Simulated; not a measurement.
# Hf4N: a closer look at a trial structure

This session takes a relaxed cell of Hf4N and sets out to see whether it has a gap, which orbitals make up the states near it and how charge is shared, tighten the relaxation and compute its phonons.

Computed with an electronic-structure code (DFT PBE, scalar-relativistic, plane waves, PAW, unless a step's input says otherwise).

2 further runs of the same task are left out: 1 that didn't finish, 1 set aside as unsound or not needed.

## (1) The structure to begin with

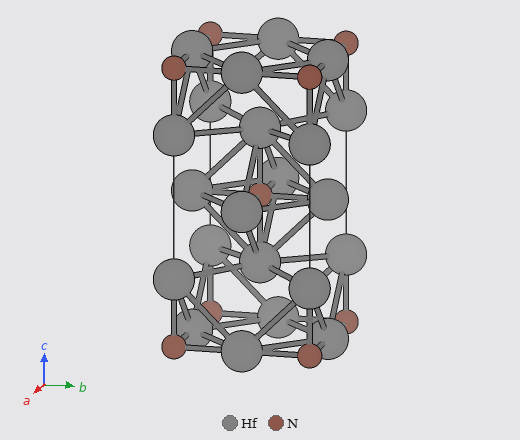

Start, viewed slightly off an axis; hafnium grey, nitrogen brown. Atoms on the faces are drawn again on the opposite ones. The cell drawn here is the conventional one.

Structure file:

```
Hf N
1.0
    -2.24674    2.24674    4.59963
     2.24674   -2.24674    4.59963
     2.24674    2.24674   -4.59963
Hf N
4 1
Direct
  0.00000 0.50000 0.50000
  0.50000 0.00000 0.50000
  0.24132 0.24132 0.00000
  0.75869 0.75869 0.00000
  0.00000 0.00000 0.00000
```

It is the end of an earlier relaxation with the same method, from a generated guess; it is a trial structure. At a tolerance of 0.05 Å it has space group I4/mmm (No. 139); it has 18.57 Å³/atom, an uncorrected energy of -0.70 eV/atom over the elements.

## (2) Bands, states and charges

Input file input.yaml:

```yaml
crystal:
  lattice:
    - [-2.2467373, 2.2467373, 4.5996316]
    - [2.2467373, -2.2467373, 4.5996316]
    - [2.2467373, 2.2467373, -4.5996316]
  atoms:
    - { symbol: Hf, position: [0.0, 0.5, 0.5] }
    - { symbol: Hf, position: [0.5, 0.0, 0.5] }
    - { symbol: Hf, position: [0.241315, 0.241315, 0.0] }
    - { symbol: Hf, position: [0.758685, 0.758685, 0.0] }
    - { symbol: "N", position: [0.0, 0.0, 0.0] }
basis:
  ecutwfc: 420
kpoints:
  mp_grid: { grid: [12, 12, 12] }
  band_path:
    path:
      - [[0.0, 0.0, 0.0], [0.0, 0.0, 0.5], [0.25, 0.25, 0.25], [0.0, 0.5, 0.0], [0.0, 0.0, 0.0], [0.5, 0.5, -0.5], [0.30964836, 0.69035164, -0.30964836]]
      - [[-0.30964836, 0.30964836, 0.30964836], [0.0, 0.0, 0.0]]
      - [[0.0, 0.0, 0.5], [-0.11929672, 0.11929672, 0.5]]
      - [[0.5, 0.5, -0.11929672], [0.5, 0.5, -0.5]]
    npoints: 14
hamiltonian:
  xc: pbe
scf:
  occupations: { method: gaussian, width: 0.1 }
  n_extra_bands: 12
output:
  forces: true
  stress: true
  eigenvalues: true
  populations: true
  dos: { projected: true, de: 0.02, nscf_kmesh: { grid: [15, 15, 15] } }
  bader: true
  write_density: true
  write_potential: true
  elf: true
  volumetric_format: npy
```

Run with:

```console
$ dft run input.yaml --threads 1 --pin off --max-ram 3072MiB --backend cpu --events-out ev --progress --plain --runs-dir out
```

Standard output:

```text
Warning: RAYON_NUM_THREADS=1 ignored (pool sized by the plan → 1); use --threads N
scf.n_extra_bands = 12 over 55 filled bands (N_el = 109.0): the run solves 67 bands
Engine: dft, aarch64-unknown-linux-gnu
Pseudopotentials: kind: paw
Pseudopotential: Hf, paw, valence charge 26, recommended cutoff 420 eV (normal), Hf.paw
Pseudopotential: N, paw, valence charge 5, recommended cutoff 420 eV (normal), N.paw
Functional definition: PBE
  parameter kappa = 0.804
  parameter beta = 0.06672455060314922
  exchange = pbe_x(kappa = kappa, mu = beta*pi^2/3)
  correlation = pbe_c(beta = beta)
Crystal: 5 atoms, lattice volume = 92.873 Å³
Basis set: ecut = 420 eV, 1831 PW (Γ), exchange–correlation on 80×80×80 points (8 copies of the dense FFT grid, shifted against one another)
Bands: 67, of which v1, the nominal top of the filled ones, is band 55 counted from 1 (54 counted from 0)
Symmetry: 16 space group operations
Space group: I4/mmm (ITA 139), of the structure as read, at distance tolerance 4.5e-5 Å
k-points: 163 of 1728
Non-local potential: Hf, projectors of the file, l = 0: 3, l = 1: 2, l = 2: 2, l = 3: 3
Non-local potential: N, projectors of the file, l = 0: 2, l = 1: 2, l = 2: 1
PAW form: soft (Blöchl's): semilocal exchange-correlation on the pseudo side does not see the compensation charge
PAW one-centre angular grid: Hf, 590 points (default); XC on 64 Gauss nodes
PAW one-centre angular grid: N, 110 points (default); XC on 64 Gauss nodes
Initial density: superposition of atomic densities (neutral atoms: chi_scale 0, normalization atom), corrected by the library's trained network
Initial wavefunctions: pseudopotential atomic-orbital guess
Functional: x = pbe(κ = 0.804, μ = 0.2195149727645171), c = pbe(β = 0.06672455060314922)
SCF iter   1: F=—  HF=-63272.991012 eV  |F-HF|=—  |Δ(HF+E_count)|=         —  Δρ=7.57e-3  dr2=9.40e-2  ethr=1.77e-3  ⟨swp⟩=4.6  Hψ=31781  notcnv=0  defer=146
preconditioner: auto → Kerker (q_TF=auto, 2.802 Å⁻¹)  [metal: Δε(μ)=0.003 eV  Ē_g=17.758 eV  σ=0.100 eV  W_gap=0.01  n_scr=36 (ndim 8)  ℏωp=38.7 eV  f_vac=0.000  D(μ)=3.92/eV (n_scr^D=32)]
SCF iter   2: F=—  HF=-63272.977230 eV  |F-HF|=—  |Δ(HF+E_count)|=   1.38e-2  Δρ=3.62e-3  dr2=2.01e-2  ethr=8.62e-5  ⟨swp⟩=2.0  Hψ=13711  notcnv=0  defer=200
SCF iter   3: F=—  HF=-63272.973985 eV  |F-HF|=—  |Δ(HF+E_count)|=   3.24e-3  Δρ=1.50e-3  dr2=4.07e-3  ethr=1.85e-5  ⟨swp⟩=2.4  Hψ=13487  notcnv=0  defer=200
SCF iter   4: F=—  HF=-63272.973240 eV  |F-HF|=—  |Δ(HF+E_count)|=   7.45e-4  Δρ=6.94e-4  dr2=8.86e-4  ethr=3.73e-6  ⟨swp⟩=2.0  Hψ=16336  notcnv=0  defer=200
SCF iter   5: F=—  HF=-63272.972949 eV  |F-HF|=—  |Δ(HF+E_count)|=   2.91e-4  Δρ=3.18e-4  dr2=1.63e-4  ethr=8.13e-7  ⟨swp⟩=2.0  Hψ=16154  notcnv=0  defer=200
SCF iter   6: F=—  HF=-63272.972894 eV  |F-HF|=—  |Δ(HF+E_count)|=   5.42e-5  Δρ=8.45e-5  dr2=8.37e-6  ethr=1.50e-7  ⟨swp⟩=2.0  Hψ=16166  notcnv=0  defer=200
SCF iter   7: F=—  HF=-63272.972909 eV  |F-HF|=—  |Δ(HF+E_count)|=   1.52e-5  Δρ=2.95e-5  dr2=9.06e-7  ethr=7.68e-9  ⟨swp⟩=2.0  Hψ=18947  notcnv=0  defer=200
SCF iter   8: F=—  HF=-63272.972909 eV  |F-HF|=—  |Δ(HF+E_count)|=   3.22e-7  Δρ=1.85e-5  dr2=2.45e-7  ethr=8.31e-10  ⟨swp⟩=2.6  Hψ=19926  notcnv=0  defer=200
SCF iter   9: F=-63272.972909 eV  HF=-63272.972909 eV  |F-HF|=4.46e-8  |Δ(HF+E_count)|=   4.98e-7  Δρ=6.36e-6  dr2=3.77e-8  ethr=9.17e-11  ⟨swp⟩=15.1  Hψ=105430  notcnv=0
SCF 1 converged in 9 iterations: F = -63272.972909 eV  dr2 = 3.77e-8
NSCF: frozen V_eff on 130 k-points
NSCF: frozen V_eff on 288 k-points
SCF converged after 9 iterations
Free energy (F): -63272.972909 eV
Harris-Foulkes:  -63272.972909 eV  (|F-HF|=4.46e-8)
Internal energy: -63272.953774 eV  (E = F + TS)
E sigma→0 (E₀):  -63272.963342 eV
Entropy (-TS):   -0.019134 eV (-3.827 meV/atom)
Fermi energy:    19.773378 eV
--- Per-component energies (eV) ---
  E_band       = 201.985466
  E_kinetic    = 1825.609122
  E_local      = -20447.918831  (includes V_loc(G=0)·N_el)
  E_nonlocal   = -4931.787770
  E_hartree    = 9612.728428
  E_xc         = -1260.565532
  E_vxc        = -1141.614176  (∫ρ·V_xc dr)
  E_paw        = -27837.371259  (= ΣΔE_a)
  E_vpaw       = 5672.238187  (= ΣTr[D̂ρ^β])
  E_aug_tail   = 0.000091  (compensation charges beyond the density's cutoff)
  E_ewald      = -20233.648023
  E_smearing   = -0.019134  (= −TS)
  E_closure    = -0.000000  (closes the sum)
  Σ components = -63272.972909   (vs F -63272.972909, Δ=0.00e0)
--- Forces (eV/Å), atoms counted from 1 ---
  atom   1  Hf     0.00000000     0.00000000     0.00000000
  atom   2  Hf     0.00000000     0.00000000     0.00000000
  atom   3  Hf     0.00000000     0.00000000    -0.00241959
  atom   4  Hf     0.00000000    -0.00000000     0.00241959
  atom   5  N     -0.00000000     0.00000000     0.00000000
  max |Σ_I F_I| component: 4.34e-19 eV/Å
--- Stress (GPa, compression-positive) ---
        0.006000       0.000000       0.000000
        0.000000       0.006000       0.000000
        0.000000       0.000000      -0.029631
  P = ⅓ Tr σ = -0.0059 GPa (-0.059 kbar)
--- Band table (eV; the first three rows and the last of 163) ---
  k-point 0: bands = ["-41.9622", "-41.9119", "-41.8181", "-41.7891", "-10.9654", "-10.8626", "-10.8626", "-10.6665", "-10.6665", "-10.5746", "-10.5302", "-10.5302", "-10.5169", "-10.2606", "-10.2309", "-10.2309", "4.1923", "8.0637", "8.0697", "8.0697", "8.0831", "8.0887", "8.0956", "8.0956", "8.1034", "8.1034", "8.1071", "8.1371", "8.1440", "8.1440", "8.1440", "8.2064", "8.2064", "8.2073", "8.2101", "8.2101", "8.2143", "8.2263", "8.2263", "8.2264", "8.2381", "8.2520", "8.2520", "8.2531", "8.2647", "13.7497", "15.3634", "16.1062", "16.1062", "17.2561", "17.6825", "18.1300", "19.2710", "19.2710", "20.9359", "21.1409", "21.1409", "21.3212", "21.3212", "21.6626", "22.0496", "23.4349", "23.7050", "25.7755", "25.9571", "26.3623", "26.3623"]
  k-point 1: bands = ["-41.9603", "-41.9133", "-41.8174", "-41.7904", "-10.9518", "-10.8929", "-10.8336", "-10.7114", "-10.6402", "-10.5611", "-10.5353", "-10.5236", "-10.4926", "-10.2697", "-10.2644", "-10.2319", "4.2700", "8.0645", "8.0693", "8.0709", "8.0824", "8.0904", "8.0960", "8.0978", "8.1029", "8.1055", "8.1088", "8.1353", "8.1434", "8.1436", "8.1448", "8.2052", "8.2084", "8.2086", "8.2089", "8.2119", "8.2146", "8.2263", "8.2264", "8.2283", "8.2369", "8.2479", "8.2517", "8.2527", "8.2656", "13.8784", "15.2587", "15.8580", "15.9502", "17.3936", "17.8303", "18.2348", "19.2081", "19.3738", "20.7862", "20.9560", "20.9926", "21.2159", "21.4056", "21.5487", "22.4706", "23.5259", "23.8776", "25.4888", "25.9513", "26.1305", "26.1746"]
  k-point 2: bands = ["-41.9549", "-41.9170", "-41.8155", "-41.7938", "-10.9644", "-10.9117", "-10.7832", "-10.7537", "-10.6325", "-10.5682", "-10.5047", "-10.4790", "-10.4523", "-10.3521", "-10.2968", "-10.2354", "4.4854", "8.0664", "8.0681", "8.0739", "8.0803", "8.0936", "8.0951", "8.1030", "8.1042", "8.1128", "8.1136", "8.1301", "8.1425", "8.1458", "8.1471", "8.2016", "8.2044", "8.2119", "8.2147", "8.2153", "8.2165", "8.2266", "8.2282", "8.2322", "8.2337", "8.2394", "8.2496", "8.2507", "8.2684", "14.2096", "14.9891", "15.2416", "15.5971", "17.7651", "18.2030", "18.5372", "18.9572", "19.6685", "20.0410", "20.5404", "21.0887", "21.2374", "21.4382", "21.7667", "22.6920", "23.7690", "24.0097", "24.9025", "24.9849", "25.9250", "26.0195"]
  k-point 162: bands = ["-41.9535", "-41.9120", "-41.8274", "-41.7887", "-10.9872", "-10.9872", "-10.6877", "-10.6078", "-10.5671", "-10.5331", "-10.5331", "-10.4733", "-10.4591", "-10.4591", "-10.3062", "-10.3062", "4.2725", "8.0634", "8.0709", "8.0709", "8.0862", "8.0966", "8.0973", "8.0973", "8.1061", "8.1061", "8.1136", "8.1371", "8.1456", "8.1456", "8.1522", "8.2069", "8.2069", "8.2071", "8.2071", "8.2131", "8.2147", "8.2261", "8.2261", "8.2276", "8.2322", "8.2407", "8.2472", "8.2472", "8.2534", "14.1845", "15.7765", "16.4562", "16.4562", "16.4966", "16.7649", "17.6456", "17.6456", "18.7744", "19.2144", "20.7427", "22.6342", "22.6342", "22.7821", "22.7821", "24.0824", "24.2370", "24.8793", "24.8793", "24.8933", "25.3200", "25.7346"]
--- Löwdin populations: 5 sites ---
  site symbol       q [e]
     0     Hf     25.7128
     1     Hf     25.7128
     2     Hf     25.8015
     3     Hf     25.8015
     4      N      5.6302
  spilling = 0.003132 (of n_electrons = 109.000000)
--- Bader charges: 5 sites ---
  site symbol  charge [e]  shift [e]
     0     Hf      0.6703     0.0009
     1     Hf      0.6703     0.0009
     2     Hf      0.3546     0.0006
     3     Hf      0.3546     0.0006
     4      N     -2.0498     0.0030
  estimated error of the sums over rays = 9.0e-4 e
```

Run time: 4 min. Hardware: 1 thread of Arm Neoverse V2, shared host; peak memory 1.3 GiB.

Site by site:

```csv
atom,Löwdin electrons,Bader charge (e),Bader volume (Å³)
Hf1,25.71,+0.67,19.4
Hf2,25.71,+0.67,19.4
Hf3,25.80,+0.35,21.1
Hf4,25.80,+0.35,21.1
N5,5.63,-2.05,11.9
```

The Löwdin counts miss 0.34 of the 109 electrons, which the atomic orbitals do not span, so they are no charges.

bands.tsv at the labelled points (eV, zero at the Fermi level; the bands nearest the Fermi level):

| point | band 51 | band 52 | band 53 | band 54 | band 55 | band 56 | band 57 | band 58 |
| --- | --- | --- | --- | --- | --- | --- | --- | --- |
| Γ | -2.09 | -1.64 | -0.50 | -0.50 | 1.16 | 1.37 | 1.37 | 1.55 |
| X | -1.72 | -1.33 | -0.46 | 0.16 | 0.30 | 0.49 | 0.60 | 1.34 |
| P | -1.57 | -1.57 | -0.03 | 0.00 | 0.00 | 0.70 | 0.99 | 0.99 |
| N | -1.30 | -1.23 | -0.67 | -0.47 | -0.41 | 0.57 | 0.79 | 1.73 |
| Γ | -2.09 | -1.64 | -0.50 | -0.50 | 1.16 | 1.37 | 1.37 | 1.55 |
| M | -3.01 | -2.13 | -2.13 | -1.00 | -0.56 | 0.97 | 2.86 | 2.86 |
| S | -2.50 | -1.31 | -0.99 | -0.33 | -0.20 | 0.00 | 1.61 | 1.64 |
| S0 | -2.50 | -1.31 | -0.99 | -0.33 | -0.20 | 0.00 | 1.61 | 1.64 |
| Γ | -2.09 | -1.64 | -0.50 | -0.50 | 1.16 | 1.37 | 1.37 | 1.55 |
| X | -1.72 | -1.33 | -0.46 | 0.16 | 0.30 | 0.49 | 0.60 | 1.34 |
| R | -1.83 | -1.44 | -0.74 | -0.32 | 0.33 | 0.39 | 0.67 | 1.32 |
| G | -1.83 | -1.44 | -0.74 | -0.32 | 0.33 | 0.39 | 0.67 | 1.32 |
| M | -3.01 | -2.13 | -2.13 | -1.00 | -0.56 | 0.97 | 2.86 | 2.86 |

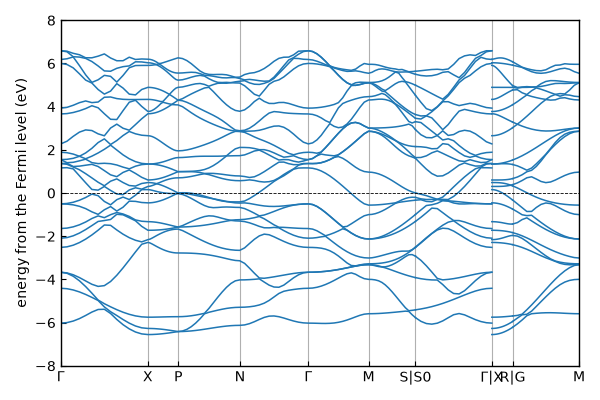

Bands along the path. Deeper bands lie below the window drawn.

States per cell in windows of 1 eV, from dos.tsv and pdos.tsv (zero at the Fermi level):

```
from  to  total  Hf 6s  Hf 5d  N 2p
  -6  -5   3.17   0.69   0.83  1.49
  -5  -4   1.74   0.19   0.47  0.99
  -4  -3   1.72   0.45   0.59  0.60
  -3  -2   2.50   0.60   1.62  0.19
  -2  -1   4.38   0.34   3.72  0.18
  -1   0   4.60   0.16   4.06  0.11
   0   1   3.58   0.22   3.07  0.07
   1   2   4.41   0.20   3.91  0.11
   2   3   3.44   0.09   3.05  0.14
   3   4   3.03   0.08   2.70  0.10
   4   5   4.14   0.12   3.66  0.17
```

The solved bands begin to run out at 5.4 eV, so nothing above is shown.

A further 91 or so states lie below the table's range.

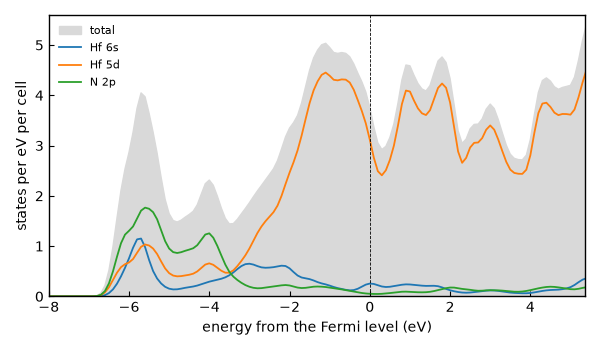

Total and projected density of states, smoothed over about 0.40 eV.

Axes a, b and c in the maps are those of this run's conventional cell (a, b, c = 4.493, 4.493, 9.199 Å).

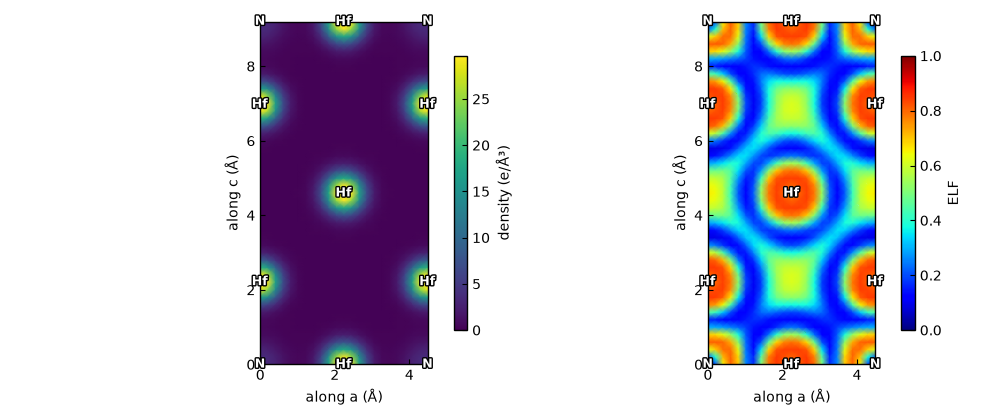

Density (left) and ELF (right) in a lattice plane of the grid's cell (edges 4.49 and 9.20 Å, at 0.000 of the third edge), which holds Hf and N. Only atoms in the plane are labelled; the density scale stops at 29.67 e/Å³. Both are smooth fields of the valence electrons: close to the nuclei they are not physical.

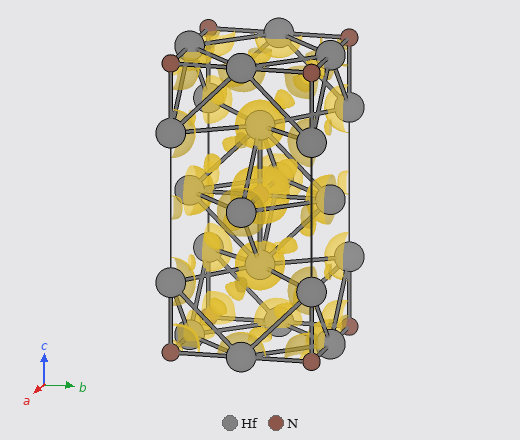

Surface of ELF = 0.60, drawn in one cell.

The highest ELF values outside the cores: 0.82 in the shell around N, 0.7 Å from N; 0.66 between the atoms, 2.2 Å from Hf.

## (3) Changing settings: mp_grid.grid [18, 18, 18], chi_scale 0.0

Input file input.yaml:

```yaml
crystal:
  lattice:
    - [-2.2467373, 2.2467373, 4.5996316]
    - [2.2467373, -2.2467373, 4.5996316]
    - [2.2467373, 2.2467373, -4.5996316]
  atoms:
    - { symbol: Hf, position: [0.0, 0.5, 0.5] }
    - { symbol: Hf, position: [0.5, 0.0, 0.5] }
    - { symbol: Hf, position: [0.241315, 0.241315, 0.0] }
    - { symbol: Hf, position: [0.758685, 0.758685, 0.0] }
    - { symbol: "N", position: [0.0, 0.0, 0.0] }
basis:
  ecutwfc: 420
kpoints:
  mp_grid: { grid: [18, 18, 18] }
hamiltonian:
  xc: pbe
scf:
  occupations: { method: gaussian, width: 0.1 }
  initial_density: { chi_scale: 0.0 }
output:
  forces: true
  eigenvalues: true
  stress: true
```

Run with:

```console
$ dft run input.yaml --threads 1 --pin off --max-ram 3072MiB --backend cpu --events-out ev --progress --plain --runs-dir out
```

Standard output, cut to the lines that bear on the results:

```text
Warning: RAYON_NUM_THREADS=1 ignored (pool sized by the plan → 1); use --threads N
[...]
[... 4 set-up lines as earlier in the session ...]
[...]
Crystal: 5 atoms, lattice volume = 92.873 Å³
[...]
  atom   2  Hf     0.00000000     0.00000000     0.00000000
  atom   3  Hf    -0.00000000     0.00000000    -0.01112303
  atom   4  Hf    -0.00000000    -0.00000000     0.01112303
  atom   5  N     -0.00000000     0.00000000     0.00000000
[...]
--- Stress (GPa, compression-positive) ---
        0.003159       0.000000      -0.000000
        0.000000       0.003159       0.000000
       -0.000000       0.000000      -0.066120
  P = ⅓ Tr σ = -0.0199 GPa (-0.199 kbar)
--- Band table (eV; the first three rows and the last of 480) ---
[...]
```

It took 3.6 min on 1 thread of Arm Neoverse V2, shared host; peak memory 1.8 GiB.

```csv
run,ending,energy change,pressure (GPa),gap (eV),force (eV/Å),cycles,time
step 2,converged,0,0.0,0.00,0.00,9,4 min
variant,converged,0.0 meV/atom,0.0,0.00,0.01,10,3.6 min
```

Changing the k-point mesh and start hardly moves the energy: 0.0 meV/atom.

(Part 1 of 3 ends here.)
